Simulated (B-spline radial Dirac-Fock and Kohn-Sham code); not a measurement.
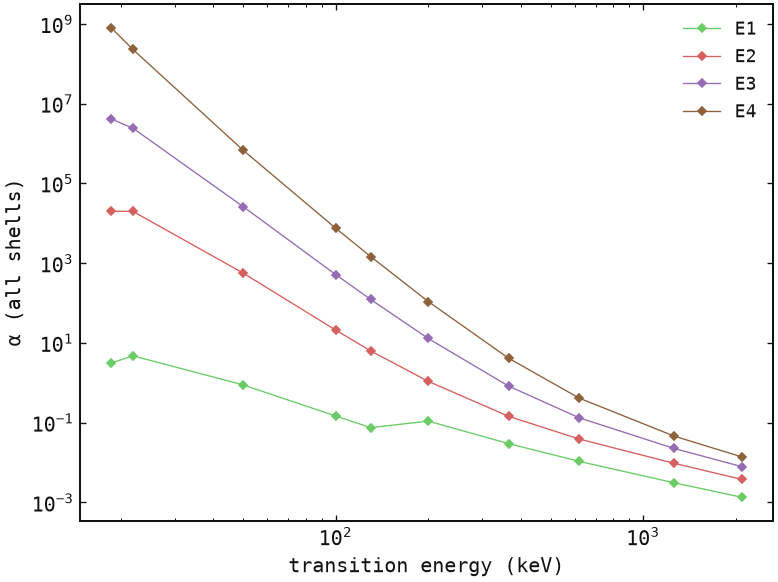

Total internal conversion coefficients against transition energy, at the marked points and joined by straight lines (also across edges). The total sums all shells and leaves out internal pair formation. It refers to berkelium (Z = 97). Computed with a B-spline radial code: a Dirac–Hartree–Slater potential of the neutral atom, no hole, surface-current nucleus.

### Above what energy does an E1 transition emit more photons than conversion electrons?

Between 21.9 and 50.0 keV, where α drops through 1.

### How do the multipoles rank at 620 keV?

E4 (0.410), E3 (0.132), E2 (0.0387), E1 (0.0107).
